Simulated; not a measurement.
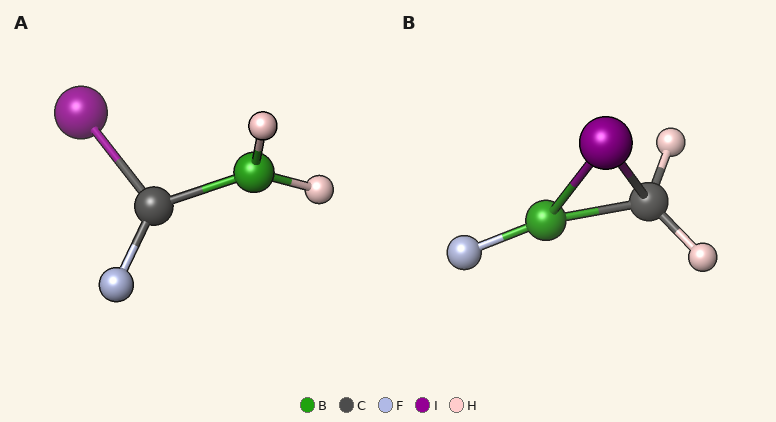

2 stationary structures of one formula. The species has charge +1 and is a spin singlet. Geometries: PBE-D4/def2-SVP. Electronic energies: PBE-D4/def2-SVP, without zero-point energy. No frequency run is at hand to confirm each as a minimum.

### Rank them by energy, lowest first.

B is lowest (Cs); A lies 298.7 kJ/mol above it (Cs).

Of two timed runs behind this (inputs of 6 atoms), the shorter took 9 s of wall time and the longer 24 s, on 2 threads of Intel Xeon Platinum 8488C. The hosts were shared, so the times are rough. The program was a development build.
